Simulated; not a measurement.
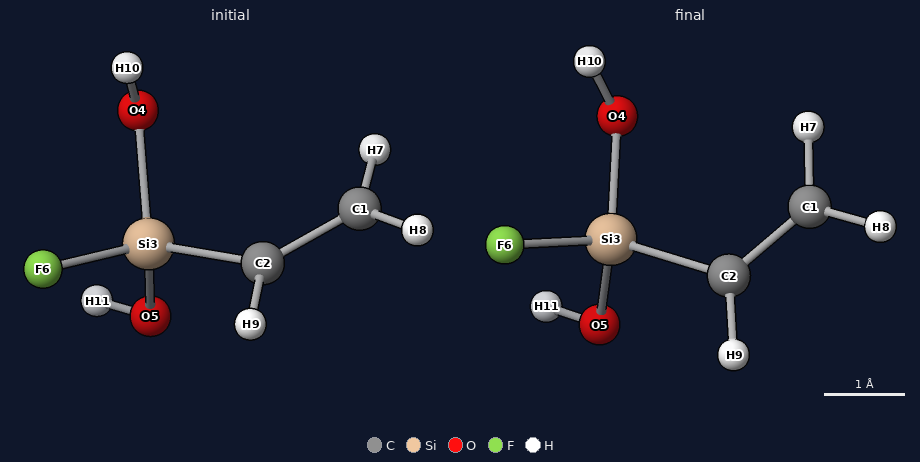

The structure of C2H5FO2Si (coarse preliminary run) before (left) and after (right) a relaxation, at one scale.

Style: ball-and-stick. Shown at a tilt.

The start comes from a force field.

All numbers below come from RKS PBE-D4/def2-SVP. (force threshold 0.03 eV/Å; at most 200 steps)

**Describe what moved and what it gained.**

The atom that moves furthest after the best rigid fit is H9 (0.63 Å). Largest moves by element: H 0.63 Å, F 0.34 Å, O 0.29 Å, C 0.20 Å, Si 0.07 Å. Near-neighbour distances that change, for instance: Si3–O4 1.741 → 1.670 Å, C1–H7 1.044 → 1.104 Å, O4–H10 0.918 → 0.973 Å, C1–C2 1.400 → 1.348 Å. Among the angles between lasting bonds that change: C2–C1–H8 116.3° → 122.4°, C2–Si3–O5 114.6° → 108.8°, Si3–C2–H9 114.2° → 119.7°. Among other motions, groups turn about C2–Si3 by about 30°, Si3–O4 by about 25°. The energy falls by 47.6 kJ/mol in 13 accepted moves (14 points after the start). The largest force component goes from 4 to 0.014 eV/Å. The line search rejected the trial step at point 11 of the run, counted from 0.

A run of the calculation behind this (11 atoms in its input) took 20 s (wall time) on 4 threads of Arm Neoverse V1. Launch command: `dft run in.yaml --threads 4 --pin off --events-out ev --progress --plain --max-ram 10444MiB`. The host was shared, so the time is rough. The program was a development build.
